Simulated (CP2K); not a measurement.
# GaH3SO (SMILES [OH][GaH][SH]): GFN1-xTB

What is the energy difference between two shapes of GaH3SO at GFN1-xTB? 

Program for the calculation: CP2K 2026.2.

3 further runs of the same task are left out: 1 that didn't finish, 2 set aside as unsound or not needed.

## 1. Starting point

The species is GaH3SO (6 atoms), meant as a singlet with charge 0. SMILES: `[OH][GaH][SH]`. Geometry: relaxed at PBE0-D4/def2-TZVP. This is one conformer, not always the lowest.

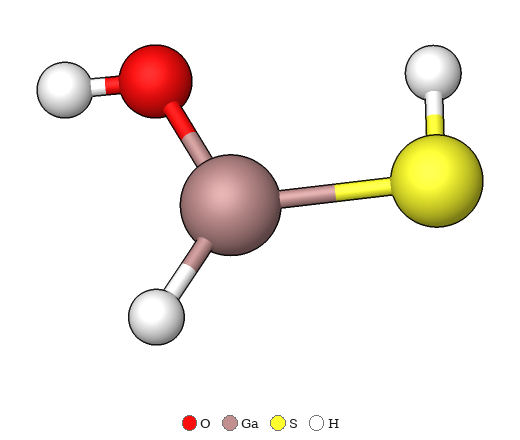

The structure, seen from a chosen angle (oxygen red, gallium pink, sulfur yellow, hydrogen white).

## 2. The energy at GFN1-xTB

molecule.pdb

```
HETATM    1 O    MOL A   1      -1.258  -0.600  -0.167  1.00  0.00           O
HETATM    2 Ga   MOL A   1       0.267   0.284  -0.455  1.00  0.00          GA
HETATM    3 S    MOL A   1       1.536   0.375   1.325  1.00  0.00           S
HETATM    4 H    MOL A   1      -1.832  -0.652  -0.934  1.00  0.00           H
HETATM    5 H    MOL A   1       0.637   0.913  -1.827  1.00  0.00           H
HETATM    6 H    MOL A   1       0.649  -0.320   2.059  1.00  0.00           H
END
```

run.inp

```
&GLOBAL
  PROJECT_NAME run
  RUN_TYPE ENERGY
  PRINT_LEVEL MEDIUM
&END GLOBAL
&FORCE_EVAL
  METHOD QUICKSTEP
  &DFT
    &QS
      METHOD XTB
      EPS_DEFAULT 1.0E-10
      &XTB
        GFN_TYPE 1
        CHECK_ATOMIC_CHARGES F
      &END XTB
    &END QS
    ! no periodic images
    &POISSON
      PERIODIC NONE
      POISSON_SOLVER ANALYTIC
    &END POISSON
    &SCF
      SCF_GUESS ATOMIC
      EPS_SCF 1.0E-06
      MAX_SCF 150
      ADDED_MOS 2
      &DIAGONALIZATION
        ALGORITHM STANDARD
      &END DIAGONALIZATION
      &MIXING
        METHOD BROYDEN_MIXING
        ALPHA 0.3
        NBUFFER 8
      &END MIXING
      &SMEAR ON
        METHOD FERMI_DIRAC
        ELECTRONIC_TEMPERATURE [K] 300
      &END SMEAR
    &END SCF
    ! extra output
    &PRINT
      &MOMENTS
        PERIODIC F
        REFERENCE COM
        MAX_MOMENT 1
      &END MOMENTS
      &MO ON
        ENERGIES T
        OCCUPATION_NUMBERS T
        NDIGITS 6
        &EACH
          QS_SCF 0
        &END EACH
        ADD_LAST NUMERIC
      &END MO
      &HIRSHFELD OFF
      &END HIRSHFELD
    &END PRINT
  &END DFT
  &SUBSYS
    ! box in angstrom
    &CELL
      ABC 15.4 13.6 15.9
      PERIODIC NONE
    &END CELL
    &TOPOLOGY
      COORD_FILE_NAME molecule.pdb
      COORD_FILE_FORMAT PDB
      CONN_FILE_FORMAT OFF
      &CENTER_COORDINATES
      &END CENTER_COORDINATES
    &END TOPOLOGY
  &END SUBSYS
&END FORCE_EVAL
```

Command:

```sh
$ OMP_NUM_THREADS=1 cp2k.psmp run.inp > run.out
```

What it wrote:

```text
CP2K| version string:                                       CP2K version 2026.2
[...]
 GLOBAL| Method name                                                        CP2K
[...]
 GLOBAL| Run type                                                         ENERGY
[...]
                             - Atoms:                                          6
[...]
                             - Spherical basis functions:                     28
[...]
 Number of electrons:                                                         18
[...]
     1 NoMix/Diag. 0.30E+00    0.0     1.00562930       -11.2635189585 -1.13E+01
[...]
    27 Broy./Diag. 0.30E+00    0.0     0.00000087       -11.4093007958 -1.11E-06
  *** SCF run converged in    27 steps ***
[...]
  Fermi energy:                                                -0.22064829355665
[...]
 TB_DIPOLE| Moment [Debye]         -0.05847507       0.24926320      -0.86780418
 TB_DIPOLE| Derivative [a.u.]       0.00000000       0.00000000       0.00000000
[...]
 ENERGY| Total FORCE_EVAL ( QS ) energy [hartree]            -11.409300795760894
[...]
```

It took 0.37 s on 1 thread of Arm Neoverse V1, shared host.

## 3. The distorted shape, same level

molecule.pdb

```
HETATM    1 O    MOL A   1      -1.405  -0.776  -0.142  1.00  0.00           O
HETATM    2 Ga   MOL A   1       0.164   0.114  -0.433  1.00  0.00          GA
HETATM    3 S    MOL A   1       1.670   0.165   1.337  1.00  0.00           S
HETATM    4 H    MOL A   1      -1.888  -0.683  -0.931  1.00  0.00           H
HETATM    5 H    MOL A   1       0.665   0.943  -1.825  1.00  0.00           H
HETATM    6 H    MOL A   1       0.670  -0.262   2.136  1.00  0.00           H
END
```

gas.inp

```
&GLOBAL
  PROJECT gas
  RUN_TYPE ENERGY
  PRINT_LEVEL MEDIUM
&END

&FORCE_EVAL
  METHOD QS
  &DFT
    CHARGE 0
    MULTIPLICITY 1
    # Quickstep
    &QS
      METHOD XTB
      EPS_DEFAULT 1.0E-10
      &XTB
        GFN_TYPE 1
        CHECK_ATOMIC_CHARGES F
      &END
    &END
    # no periodic images
    &POISSON
      PERIODIC NONE
      POISSON_SOLVER ANALYTIC
    &END
    # SCF settings
    &SCF
      SCF_GUESS ATOMIC
      EPS_SCF 1.0E-06
      MAX_SCF 150
      ADDED_MOS 2
      &DIAGONALIZATION
        ALGORITHM STANDARD
      &END
      &MIXING
        METHOD BROYDEN_MIXING
        ALPHA 0.3
        NBUFFER 8
      &END
      &SMEAR ON
        METHOD FERMI_DIRAC
        ELECTRONIC_TEMPERATURE [K] 300
      &END
    &END
    # extra output
    &PRINT
      &MOMENTS
        PERIODIC F
        REFERENCE COM
        MAX_MOMENT 1
      &END
      &MO ON
        ENERGIES T
        OCCUPATION_NUMBERS T
        NDIGITS 6
        &EACH
          QS_SCF 0
        &END
        ADD_LAST NUMERIC
      &END
      &HIRSHFELD OFF
      &END
    &END
  &END
  &SUBSYS
    # box in angstrom
    &CELL
      ABC [angstrom] 15.6 13.7 16
      PERIODIC NONE
    &END
    &TOPOLOGY
      COORD_FILE_NAME molecule.pdb
      COORD_FILE_FORMAT PDB
      CONN_FILE_FORMAT OFF
      &CENTER_COORDINATES
      &END
    &END
  &END
&END
```

Command:

```sh
$ OMP_NUM_THREADS=1 cp2k.psmp gas.inp > gas.out
```

What it wrote:

```text
CP2K| version string:                                       CP2K version 2026.2
[...]
 GLOBAL| Method name                                                        CP2K
[...]
 GLOBAL| Run type                                                         ENERGY
[...]
                             - Atoms:                                          6
[...]
                             - Spherical basis functions:                     28
[...]
 Number of electrons:                                                         18
[...]
     1 NoMix/Diag. 0.30E+00    0.0     1.10659636       -11.2381709001 -1.12E+01
[...]
    39 Broy./Diag. 0.30E+00    0.0     0.00000017       -11.3928794779 -1.19E-06
  *** SCF run converged in    39 steps ***
[...]
  Fermi energy:                                                -0.26979170231095
[...]
 TB_DIPOLE| Moment [Debye]         -0.23955657       0.55609301      -0.96792900
 TB_DIPOLE| Derivative [a.u.]       0.00000000       0.00000000       0.00000000
[...]
 ENERGY| Total FORCE_EVAL ( QS ) energy [hartree]            -11.392879477940705
[...]
```

Wall time 0.36 s (1 thread of Arm Neoverse V1, shared host).

## 4. Outcome

At GFN1-xTB:

```
                                                  quantity         value
                                 first shape: total energy  -11.40930 Eh
    first shape: dipole moment (from atomic charges alone)        0.90 D
                                  first shape: HOMO energy     -11.35 eV
                                  first shape: LUMO energy      -5.11 eV
                                first shape: HOMO–LUMO gap       6.24 eV
                            first shape: dispersion energy  -3.72 kJ/mol
                             distorted shape: total energy  -11.39288 Eh
distorted shape: dipole moment (from atomic charges alone)        1.14 D
                              distorted shape: HOMO energy     -11.24 eV
                              distorted shape: LUMO energy      -6.45 eV
                            distorted shape: HOMO–LUMO gap       4.80 eV
                        distorted shape: dispersion energy  -3.65 kJ/mol
                    energy change with the atoms displaced      0.447 eV
```

In words: With the atoms displaced the energy rises by 0.45 eV (10.3 kcal/mol). The first shape isn't relaxed at this level, so the change isn't measured from a minimum. The dipole (first shape) comes from point charges on the atoms alone, without atomic dipoles, so it is partial. The dipole (distorted shape) comes from point charges on the atoms alone, without atomic dipoles, so it is partial.
